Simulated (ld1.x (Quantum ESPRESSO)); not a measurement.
Run report: Cm, pseudopotential generation

System: curium (Cm, Z = 96), core [Xe] 4f14 5d10, reference valence 5f7 6s2 6p6 6d1 7s1.5 7p0 (an ion of charge +0.5), valence charge 18.
Method: RRKJ potential, LDA (PZ), scalar-relativistic, made with ld1.x (Quantum ESPRESSO) 7.5.

## What the run reported

- outcome: ended with an error
- hardware: 1 CPU thread, shared host

## What went wrong

The generator stopped with the message “compute_phi: phi has nodes before r_c”. In words: the RRKJ expansion in Bessel functions gave a pseudo-wave with a node inside its radius.

## Input
```
 &input
   title='Cm', zed=96., rel=1, dft='PZ', iswitch=3,
   config='[Rn] 5f7 6d1 7s1.5 7p0',
   nld=4, rlderiv=2.75, eminld=-6.0, emaxld=5.0, deld=0.02
 /
 &inputp
   pseudotype=2, tm=.false., lloc=2,
   nlcc=.false.,
   file_pseudopw='Cm.UPF', file_wfcaegen='ae.wfc', file_wfcncgen='nc.wfc', file_beta='beta', file_chi='chi'
 /
4
6S  1  0   2.00   0.00  1.80  1.80  0.0
6P  2  1   6.00   0.00  1.65  1.65  0.0
5F  4  3   7.00   0.00  1.25  1.25  0.0
6D  3  2   1.00   0.00  2.55  2.55  0.0
 &test
   configts(1)='5f7 6s2 6p6 6d1 7s1.5 7p0'
 /
```

Command:
```bash
ld1.x < Cm.in > Cm.out
```

## Output
```
     Program LD1 v.7.5
     --------------------------- All-electron run ----------------------------

     Cm
     scalar relativistic calculation

     atomic number is 96.00
     dft =PZ   lsd =0 sic =0 latt =0  beta=0.20 tr2=1.0E-14
     Exchange-correlation= PZ
                           (   1   1   0   0   0   0   0)
     mesh =1295 r(mesh) = 100.54967 a.u. xmin = -7.00 dx = 0.01250
     1 Ry =  13.60569312 eV, c = 137.03599908

     n l     nl                  e(Ry)          e(Ha)          e(eV)
     1 0     1S 1( 2.00)     -9473.5612     -4736.7806   -128894.3670
     2 0     2S 1( 2.00)     -1801.1965      -900.5982    -24506.5267
     2 1     2P 1( 6.00)     -1471.6851      -735.8425    -20023.2957
     3 0     3S 1( 2.00)      -461.3294      -230.6647     -6276.7062
     3 1     3P 1( 6.00)      -370.8862      -185.4431     -5046.1635
     4 0     4S 1( 2.00)      -120.7814       -60.3907     -1643.3151
     4 1     4P 1( 6.00)       -91.3146       -45.6573     -1242.3981
     3 2     3D 1(10.00)      -297.9059      -148.9529     -4053.2159
     5 0     5S 1( 2.00)       -27.7506       -13.8753      -377.5665
     5 1     5P 1( 6.00)       -18.4133        -9.2067      -250.5258
     4 2     4D 1(10.00)       -63.5853       -31.7927      -865.1223
     6 0     6S 1( 2.00)        -4.3649        -2.1824       -59.3874
     5 2     5D 1(10.00)        -9.1236        -4.5618      -124.1330
     4 3     4F 1(14.00)       -34.8210       -17.4105      -473.7639
     6 1     6P 1( 6.00)        -2.1466        -1.0733       -29.2055
     5 3     5F 1( 7.00)        -0.7365        -0.3683       -10.0212
     6 2     6D 1( 1.00)        -0.3686        -0.1843        -5.0148
     7 0     7S 1( 1.50)        -0.5410        -0.2705        -7.3607
     7 1     7P 1( 0.00)        -0.2431        -0.1215        -3.3073

     final scf error:  8.2E-15 reached in  30 iterations

     Etot =  -62420.546118 Ry,  -31210.273059 Ha, -849274.795057 eV

     Ekin =   74968.016417 Ry,   37484.008209 Ha, 1019991.825414 eV
     Encl = -159439.658264 Ry,  -79719.829132 Ha,-2169287.061973 eV
     Eh   =   23040.737893 Ry,   11520.368946 Ha,  313485.209098 eV
     Exc  =    -989.642165 Ry,    -494.821082 Ha,  -13464.767596 eV

     normalization and overlap integrals

     s(1S/1S) =  1.000000  <r> =   0.0128  <r2> =    0.0002  r(max) =   0.0075
     s(2S/2S) =  1.000000  <r> =   0.0537  <r2> =    0.0034  r(max) =   0.0450
     s(2P/2P) =  1.000000  <r> =   0.0507  <r2> =    0.0032  r(max) =   0.0392
     s(3S/3S) =  1.000000  <r> =   0.1386  <r2> =    0.0220  r(max) =   0.1285
     s(3P/3P) =  1.000000  <r> =   0.1439  <r2> =    0.0241  r(max) =   0.1318
     s(4S/4S) =  1.000000  <r> =   0.2988  <r2> =    0.1007  r(max) =   0.2860
     s(4P/4P) =  1.000000  <r> =   0.3240  <r2> =    0.1191  r(max) =   0.3082
     s(3D/3D) =  1.000000  <r> =   0.1312  <r2> =    0.0201  r(max) =   0.1079
     s(5S/5S) =  1.000000  <r> =   0.6123  <r2> =    0.4191  r(max) =   0.5831
     s(5P/5P) =  1.000000  <r> =   0.6921  <r2> =    0.5375  r(max) =   0.6526
     s(4D/4D) =  1.000000  <r> =   0.3353  <r2> =    0.1292  r(max) =   0.3082
     s(6S/6S) =  1.000000  <r> =   1.3421  <r2> =    2.0130  r(max) =   1.2345
     s(5D/5D) =  1.000000  <r> =   0.8044  <r2> =    0.7346  r(max) =   0.7303
     s(4F/4F) =  1.000000  <r> =   0.3276  <r2> =    0.1250  r(max) =   0.2653
     s(6P/6P) =  1.000000  <r> =   1.6814  <r2> =    3.1875  r(max) =   1.4891
     s(5F/5F) =  1.000000  <r> =   1.2293  <r2> =    1.8673  r(max) =   0.9145
     s(6D/6D) =  1.000000  <r> =   2.9624  <r2> =   10.4322  r(max) =   2.2214
     s(7S/7S) =  1.000000  <r> =   3.6388  <r2> =   14.8974  r(max) =   3.1524
     s(7P/7P) =  1.000000  <r> =   5.1545  <r2> =   30.0192  r(max) =   4.4178

     ------------------------ End of All-electron run ------------------------

     --------------------- Generating NC pseudopotential ---------------------

      Generating local pot.: lloc=2, matching radius rcloc =   2.5500

      Wfc   6S  rcut= 1.796  Estimated cut-off energy=       41.05 Ry
     l=   0 Node at 0.35368514
      This function has    1 nodes for 0 < r <    1.796

 %%%%%%%%%%%%%%%%%%%%%%%%%%%%%%%%%%%%%%%%%%%%%%%%%%%%%%%%%%%%%%%%%%%%%%%%%%%%%%
     Error in routine compute_phi (1):
     phi has nodes before r_c
 %%%%%%%%%%%%%%%%%%%%%%%%%%%%%%%%%%%%%%%%%%%%%%%%%%%%%%%%%%%%%%%%%%%%%%%%%%%%%%

     stopping ...
```

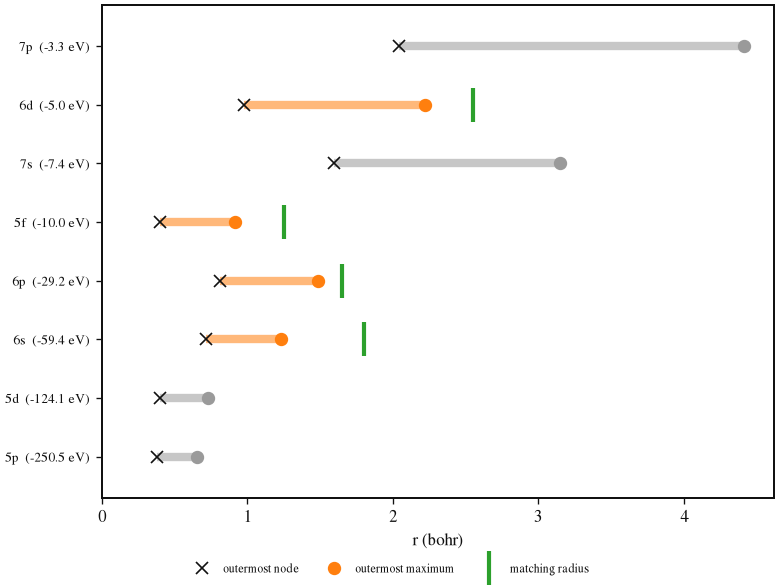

*Outer shells of the all-electron reference atom: each bar runs from the outermost node (or the nucleus) to the outermost maximum of u(r); the tick is the radius chosen for the pseudo-wave. Shells without a tick have no pseudo-wave of their own. Levels, nodes and maxima are from ld1.x, scalar-relativistic.*

- Radii against the shells: 6s: 1.80 bohr, outside the maximum; 6p: 1.65 bohr, outside the maximum; 5f: 1.25 bohr, outside the maximum; 6d: 2.55 bohr, outside the maximum.

Cost: the calculation behind this lasted 0.15 s of wall time on one thread (processor not recorded).
